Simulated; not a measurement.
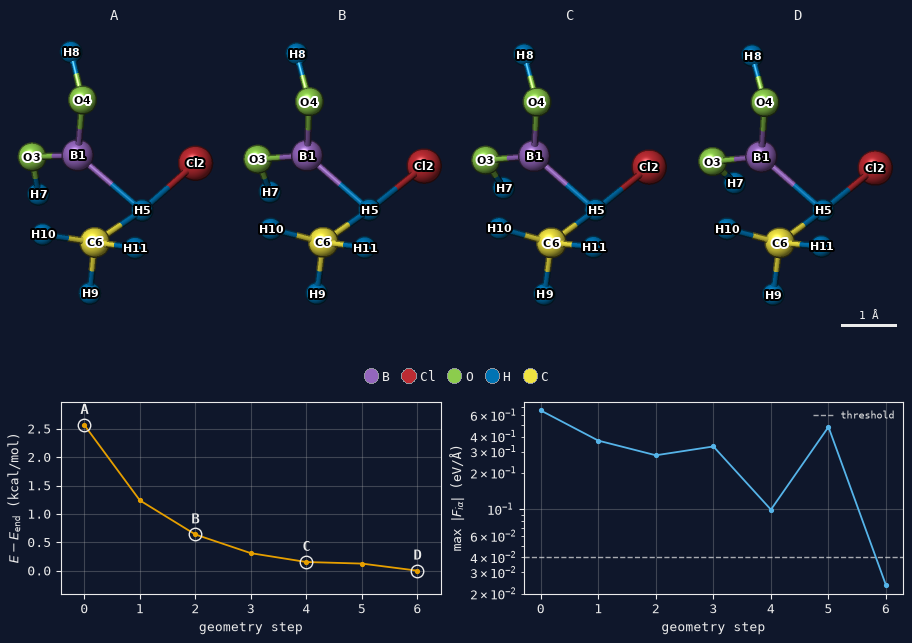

Frames of a constrained relaxation of CH₆BClO₂, marked on the history of the run. The picture is a ball-and-stick view, seen from a free direction.

The reaction that was planned forms B1–C6, Cl2–H5 and breaks B1–Cl2, H5–C6 (atoms numbered from 1 in input order).

Computed with RKS PBE0-D4/def2-SVP.

Input
```yaml
crystal:
  periodic: [false, false, false]
  atoms:
    - {symbol: B, position_ang: [-0.460800, 0.395400, 0.199800]}
    - {symbol: Cl, position_ang: [1.200500, 1.787100, -0.836500]}
    - {symbol: O, position_ang: [-1.492800, 0.541300, -0.643400]}
    - {symbol: O, position_ang: [-0.477700, 0.732200, 1.495100]}
    - {symbol: H, position_ang: [0.958800, 0.132300, -0.353900]}
    - {symbol: C, position_ang: [0.606400, -1.071900, -0.034600]}
    - {symbol: H, position_ang: [-1.344600, 0.420100, -1.578400]}
    - {symbol: H, position_ang: [-1.059300, 1.452000, 1.737500]}
    - {symbol: H, position_ang: [0.683000, -1.514100, -1.025700]}
    - {symbol: H, position_ang: [-0.140200, -1.651400, 0.510100]}
    - {symbol: H, position_ang: [1.526800, -1.223000, 0.529800]}
basis:
  gaussian: {orbitals: def2-SVP}
hamiltonian: {xc: pbe0, dispersion: d4}
relax: {f_tol: 0.04, max_steps: 150, escape_saddle: false, constraints: [{distance: [0, 5]}, {distance: [1, 4]}, {distance: [0, 1]}, {distance: [4, 5]}]}
```

Command:
```bash
dft run in.yaml --threads 8 --pin off --events-out ev --progress --plain --max-ram 19148MiB
```

Describe the path.

The atom that moves furthest after the best rigid fit is H7 (0.31 Å). By element the largest moves are H 0.31 Å, Cl 0.16 Å, O 0.12 Å, C 0.04 Å, B 0.03 Å. Among the contacts that change: B1–H5 1.546 → 1.492 Å, B1–O3 1.341 → 1.355 Å, C6–H10 1.091 → 1.102 Å, O3–H7 0.954 → 0.965 Å. Bond angles that change, for instance: H5–C6–H10 143.5° → 135.2°, B1–O3–H7 118.9° → 111.6°, B1–O4–H8 116.2° → 111.5°. Among other motions, groups turn about B1–O3 by about 30°. The energy falls by 2.57 kcal/mol in 6 geometry steps. The largest force component left free by the constraints goes from 0.66 to 0.023 eV/Å. From step 0 to 2: H10 moves most (0.10 Å), energy −1.93 kcal/mol. From step 2 to 4: H7 moves most (0.13 Å), energy −0.48 kcal/mol. From step 4 to 6: H7 moves most (0.11 Å), energy −0.15 kcal/mol.

```json
{"step": "0", "E − E(0), kcal/mol": "0.00", "largest force component, eV/Å": "0.6572"}
{"step": "1", "E − E(0), kcal/mol": "-1.33", "largest force component, eV/Å": "0.3700"}
{"step": "2", "E − E(0), kcal/mol": "-1.93", "largest force component, eV/Å": "0.2798"}
{"step": "3", "E − E(0), kcal/mol": "-2.26", "largest force component, eV/Å": "0.3310"}
{"step": "4", "E − E(0), kcal/mol": "-2.41", "largest force component, eV/Å": "0.0993"}
{"step": "5", "E − E(0), kcal/mol": "-2.44", "largest force component, eV/Å": "0.4804"}
{"step": "6", "E − E(0), kcal/mol": "-2.57", "largest force component, eV/Å": "0.0235"}
```

The PBE0-D4/def2-SVP run behind this (11 atoms in its input) needed 8.5 s of wall time on 8 threads of Arm Neoverse V1. The host was shared with other jobs. The program was a development build.
